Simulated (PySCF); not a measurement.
## Geometry relaxation, with input and output: C₄H₃NO₃

- system: C₄H₃NO₃, SMILES O=[N+]([O-])c1ccco1
- method: PBE0-D3(BJ)/def2-SVP geometry optimisation, gas phase (PySCF 2.14.0)

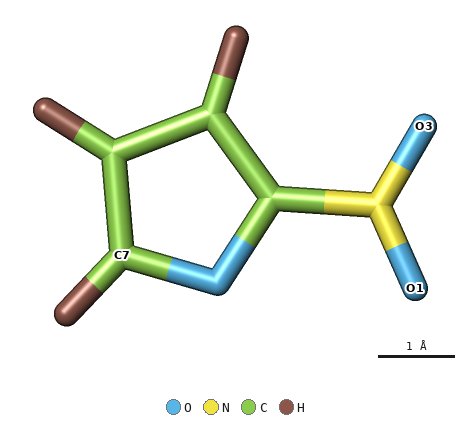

Figure 1. The structure as given in the input (stick view, seen on its broad side; atoms are numbered from 1 in the order of the input). Bond lengths as drawn: C–C 1.37 to 1.41 Å, C–H 1.07 Å, C–N 1.42 Å, C–O 1.33 to 1.35 Å and N–O 1.21 to 1.22 Å.

The input:
```
{"job": {"xc": "PBE0", "basis": "def2-SVP", "d3": "d3bj", "grid": 1, "kind": "geom"}, "charge": 0, "multiplicity": 1}
O      2.575729    -1.070499    -0.490671
N      2.022350    -0.103867    -0.016068
O      2.574946     0.859463     0.477388
C      0.606452    -0.076881    -0.029241
C     -0.265316     0.880228     0.433878
C     -1.549545     0.376235     0.157185
C     -1.357740    -0.836888    -0.447925
O     -0.061778    -1.115144    -0.563160
H     -0.000545     1.805453     0.902207
H     -2.485901     0.845668     0.375698
H     -2.053226    -1.561098    -0.825255
```

The first line tells a small driver script what to run in PySCF; the rest is the geometry in Å.

Launch command:
```bash
OMP_NUM_THREADS=1 python <driver script> task.json out
```

What the program printed:
```
step   0  E = -433.73801329  max force = 0.016084
step   1  E = -433.73919751  max force = 0.003496
step   2  E = -433.73914213  max force = 0.004809
step   3  E = -433.73924030  max force = 0.001521
step   4  E = -433.73924594  max force = 0.001035
step   5  E = -433.73925464  max force = 0.000962
step   6  E = -433.73925088  max force = 0.001284
step   7  E = -433.73925860  max force = 0.000401
optimisation converged
```

Trajectory as extended XYZ (Å, eV, eV/Å), 8 frames, from step=0 to step=7:
```
11
Properties=species:S:1:pos:R:3:forces:R:3 step=0 energy=-11802.61251
O     2.5757   -1.0705   -0.4907   -0.0926  -0.0893  -0.0578
N     2.0223   -0.1039   -0.0161    0.5697  -0.1177  -0.0503
O     2.5749    0.8595    0.4774   -0.1707   0.0506   0.0354
C     0.6065   -0.0769   -0.0292   -0.8271   0.2576   0.1104
C    -0.2653    0.8802    0.4339    0.5094  -0.5173  -0.2452
C    -1.5495    0.3762    0.1572    0.1979  -0.3837  -0.1875
C    -1.3577   -0.8369   -0.4479   -0.1541   0.4499   0.2204
O    -0.0618   -1.1151   -0.5632    0.6116   0.0283   0.0210
H    -0.0006    1.8054    0.9022    0.2341   0.5249   0.2702
H    -2.4859    0.8457    0.3757   -0.6178   0.2590   0.1178
H    -2.0532   -1.5611   -0.8253   -0.2603  -0.4622  -0.2345
11
Properties=species:S:1:pos:R:3:forces:R:3 step=1 energy=-11802.64473
O     2.4809   -0.7081   -0.4983    0.0836   0.0216   0.0217
N     1.9608    0.2406    0.0404   -0.1797   0.0190  -0.0007
O     2.5219    1.1681    0.5850    0.0524  -0.0023  -0.0133
C     0.5275    0.2928    0.0459    0.1708  -0.1285  -0.0433
C    -0.3266    1.2294    0.5462   -0.0299   0.1574   0.0577
C    -1.6251    0.7254    0.2567   -0.0994   0.1018   0.0334
C    -1.4338   -0.4640   -0.3880    0.0175  -0.1648  -0.0692
O    -0.1224   -0.7303   -0.5181   -0.0814   0.0360   0.0173
H    -0.0431    2.1536    1.0451   -0.0031  -0.0618  -0.0128
H    -2.5818    1.1893    0.4926    0.0467  -0.0330  -0.0046
H    -2.1119   -1.2120   -0.7948    0.0227   0.0547   0.0138
11
Properties=species:S:1:pos:R:3:forces:R:3 step=2 energy=-11802.64323
O     2.5049   -0.6951   -0.4824   -0.1905  -0.1509  -0.0792
N     1.9578    0.2460    0.0430    0.2473  -0.0131  -0.0214
O     2.5186    1.1796    0.5776   -0.1791   0.1482   0.0826
C     0.5251    0.2847    0.0441    0.1297   0.0005   0.0260
C    -0.3267    1.2258    0.5457   -0.0592  -0.0294  -0.0264
C    -1.6269    0.7242    0.2551   -0.0019   0.0204   0.0010
C    -1.4385   -0.4672   -0.3913    0.0395  -0.0055   0.0174
O    -0.1281   -0.7369   -0.5195    0.0114   0.0369  -0.0004
H    -0.0391    2.1450    1.0478    0.0087  -0.0053   0.0039
H    -2.5815    1.1879    0.4930   -0.0035  -0.0056   0.0011
H    -2.1193   -1.2091   -0.8004   -0.0024   0.0038  -0.0046
11
Properties=species:S:1:pos:R:3:forces:R:3 step=3 energy=-11802.64590
O     2.4985   -0.6988   -0.4799    0.0237   0.0131   0.0118
N     1.9596    0.2484    0.0437   -0.0782  -0.0156  -0.0170
O     2.5054    1.1916    0.5778    0.0522  -0.0174  -0.0077
C     0.5284    0.2836    0.0445   -0.0140   0.0502   0.0388
C    -0.3256    1.2243    0.5456   -0.0543  -0.0684  -0.0365
C    -1.6262    0.7233    0.2544    0.0732  -0.0336  -0.0186
C    -1.4351   -0.4683   -0.3924    0.0247   0.0396   0.0314
O    -0.1248   -0.7372   -0.5201    0.0009   0.0247  -0.0044
H    -0.0377    2.1415    1.0498    0.0099   0.0209   0.0114
H    -2.5808    1.1851    0.4928   -0.0228   0.0057   0.0034
H    -2.1153   -1.2086   -0.8036   -0.0153  -0.0192  -0.0127
11
Properties=species:S:1:pos:R:3:forces:R:3 step=4 energy=-11802.64605
O     2.4897   -0.7041   -0.4831    0.0117   0.0083   0.0034
N     1.9604    0.2473    0.0427   -0.0173   0.0176   0.0156
O     2.5187    1.1841    0.5755   -0.0001   0.0058  -0.0010
C     0.5296    0.2922    0.0485   -0.0274  -0.0385  -0.0244
C    -0.3311    1.2272    0.5473    0.0216   0.0532   0.0315
C    -1.6283    0.7217    0.2542    0.0104   0.0093   0.0056
C    -1.4314   -0.4680   -0.3922    0.0316  -0.0237  -0.0153
O    -0.1197   -0.7294   -0.5185   -0.0384  -0.0326  -0.0172
H    -0.0483    2.1464    1.0524   -0.0010  -0.0008   0.0019
H    -2.5860    1.1797    0.4911    0.0052  -0.0024   0.0011
H    -2.1075   -1.2122   -0.8052    0.0036   0.0038  -0.0012
11
Properties=species:S:1:pos:R:3:forces:R:3 step=5 energy=-11802.64629
O     2.4937   -0.6990   -0.4792    0.0057  -0.0024  -0.0016
N     1.9587    0.2504    0.0444    0.0017   0.0000   0.0007
O     2.5122    1.1901    0.5770   -0.0040   0.0037   0.0009
C     0.5279    0.2896    0.0473    0.0287  -0.0009  -0.0053
C    -0.3298    1.2266    0.5477   -0.0045  -0.0266  -0.0098
C    -1.6261    0.7196    0.2536   -0.0495   0.0253   0.0132
C    -1.4314   -0.4700   -0.3940    0.0145   0.0043  -0.0014
O    -0.1205   -0.7322   -0.5211    0.0071   0.0017   0.0047
H    -0.0460    2.1452    1.0534   -0.0019  -0.0076  -0.0019
H    -2.5836    1.1775    0.4910   -0.0005  -0.0031   0.0002
H    -2.1088   -1.2129   -0.8075    0.0027   0.0054   0.0005
11
Properties=species:S:1:pos:R:3:forces:R:3 step=6 energy=-11802.64619
O     2.5003   -0.6938   -0.4751   -0.0126  -0.0074  -0.0033
N     1.9591    0.2536    0.0460    0.0096  -0.0011  -0.0048
O     2.5073    1.1970    0.5777   -0.0019   0.0024   0.0040
C     0.5284    0.2871    0.0464    0.0124   0.0350   0.0204
C    -0.3311    1.2228    0.5472   -0.0032   0.0080   0.0083
C    -1.6289    0.7187    0.2535    0.0660  -0.0384  -0.0203
C    -1.4298   -0.4701   -0.3953   -0.0542  -0.0283  -0.0141
O    -0.1193   -0.7346   -0.5224   -0.0129   0.0349   0.0122
H    -0.0467    2.1404    1.0539    0.0037   0.0042   0.0031
H    -2.5866    1.1759    0.4911   -0.0013  -0.0036  -0.0016
H    -2.1066   -1.2122   -0.8103   -0.0057  -0.0058  -0.0039
11
Properties=species:S:1:pos:R:3:forces:R:3 step=7 energy=-11802.64640
O     2.4983   -0.6947   -0.4758   -0.0036   0.0001   0.0007
N     1.9594    0.2536    0.0460    0.0023   0.0004  -0.0031
O     2.5091    1.1963    0.5775    0.0003  -0.0015   0.0014
C     0.5287    0.2889    0.0474   -0.0061   0.0080   0.0051
C    -0.3314    1.2239    0.5479   -0.0049   0.0008   0.0041
C    -1.6282    0.7178    0.2531    0.0206  -0.0110  -0.0058
C    -1.4301   -0.4709   -0.3958   -0.0066  -0.0021   0.0006
O    -0.1189   -0.7329   -0.5217    0.0010   0.0066  -0.0028
H    -0.0482    2.1418    1.0548    0.0002   0.0026   0.0022
H    -2.5862    1.1745    0.4905   -0.0025  -0.0008   0.0000
H    -2.1064   -1.2134   -0.8110   -0.0007  -0.0032  -0.0025
```

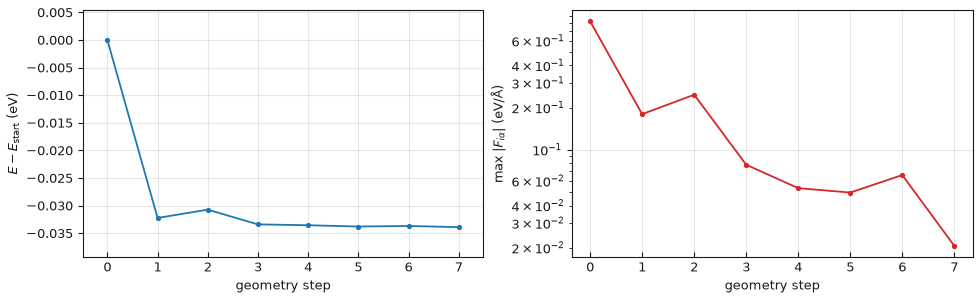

Figure 2. Progress of the relaxation, step by step (steps are counted from 0).

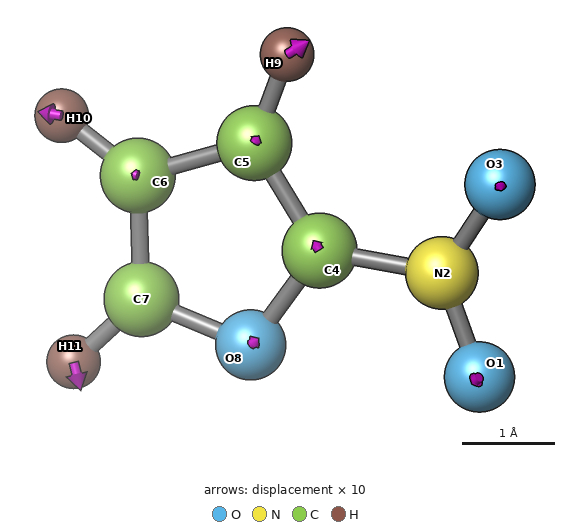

Figure 3. The starting structure with the displacements as pink arrows, magnified 10 times (ball-and-stick view, seen at a tilt). The two geometries are laid on each other by the best rigid fit. H11 moves most after the best rigid fit: 0.034 Å. Largest moves by element: H 0.034 Å, O 0.017 Å, C 0.014 Å, N 0.008 Å. Distances before and after: C5–H9 1.070 → 1.086 Å, C5–C6 1.407 → 1.423 Å, N2–C4 1.416 → 1.431 Å, C7–O8 1.330 → 1.343 Å. The energy falls by 0.034 eV in 7 geometry steps. The largest force component goes from 0.83 to 0.021 eV/Å. (Atoms are counted from 1 in the order of the input.)

Results in brief:

| quantity | value |
| --- | --- |
| outcome | converged |
| total energy | −433.739259 hartree |
| dipole moment | 4.86 D |
| point group | Cs |
| hardware | 1 CPU thread, shared host |
| wall time | 41 s |
| peak memory | 0.5 GiB |

Hardware used: one thread of Intel Xeon 6975P-C. The machine was shared with other jobs.
